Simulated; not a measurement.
## Electronic structure of FHSi in real space

```yaml
atoms:
  - { symbol: F, position_ang: [-1.0902, 0.0244, -0.6023] }
  - { symbol: Si, position_ang: [0.1868, 0.6294, 0.1738] }
  - { symbol: H, position_ang: [0.8924, -0.7186, 0.4153] }
```

Geometry: PBE0-D4/def2-TZVP.

The calculation used RKS PBE0-D4/def2-TZVPP.

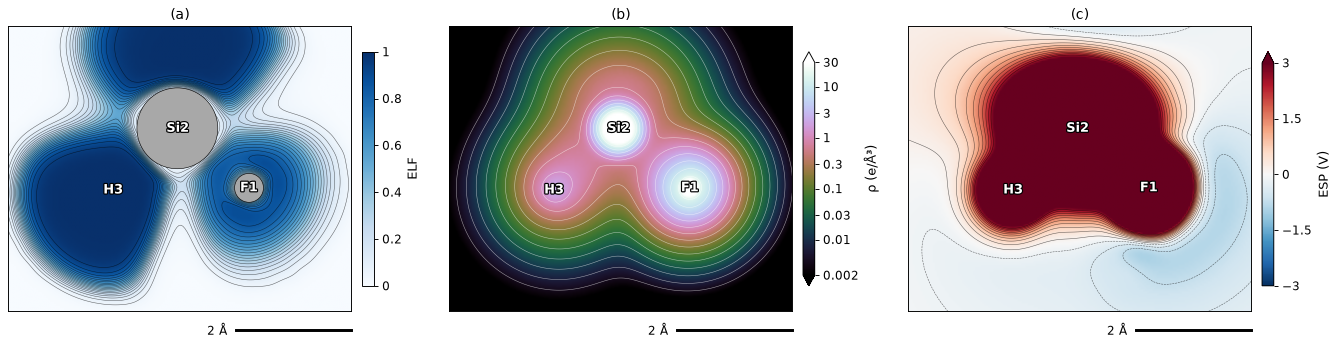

Figure 1. (a) ELF; (b) total electron density; (c) electrostatic potential on the molecular plane. Grey discs cover the atomic cores in the ELF map.

### What does the map show?

- The plane passes through F, Si and H nuclei.
- Si–F (1.61 Å): ρ at the midpoint is about 1.1 e/Å³; the ELF peaks at about 0.85 in the valence shell of F, 0.6 Å from its nucleus, and is about 0.55 at the midpoint.
- Si–H (1.54 Å): ρ is about 0.78 e/Å³ halfway; the ELF climbs to about 1 towards the hydrogen, as it does in any bond to H.
- The ELF also peaks beside F1 and Si2, away from the bonds: lone-pair regions.
- In this plane, outside the dense part of the molecule, the potential is most negative (−1.0 V) near F1.

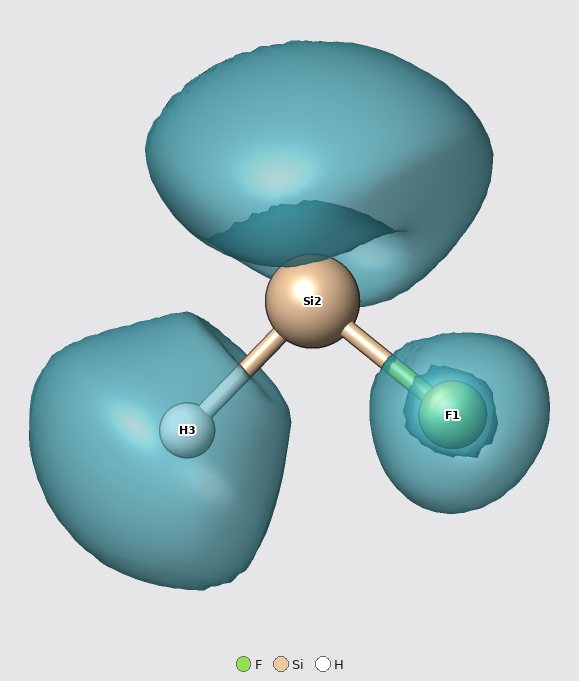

Figure 2. Isosurface of the ELF at 0.75 (cyan), seen at a tilt. Core shells and regions of very low density are left out.

### Describe the localisation domains.

The ELF exceeds this value in one region around a hydrogen nucleus, one lobe on Si, pointing away from the bonds (lone pairs) and one region wrapped around F (its lone pairs, merged into a ring or cap).

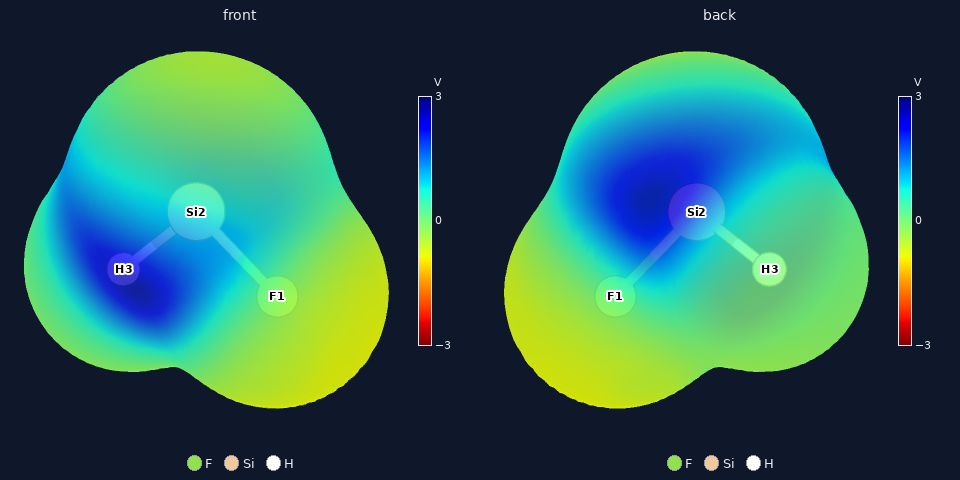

Figure 3. The molecular electrostatic potential painted on the density surface at 0.002 e/bohr³, seen from the front and from behind; the colour scale runs from red (negative) to blue (positive).

### Which sites attract a positive test charge, and which a negative one?

A positive charge is drawn to the negative regions and a negative charge to the positive ones. The most negative region (about −0.8 V) lies over F1, the most positive (about +2.6 V) over Si2.

A run of the PBE0-D4/def2-TZVPP single point behind this (3 atoms in its input) needed 0.4 s (wall time) on 2 threads (processor not recorded). The program was a development build.
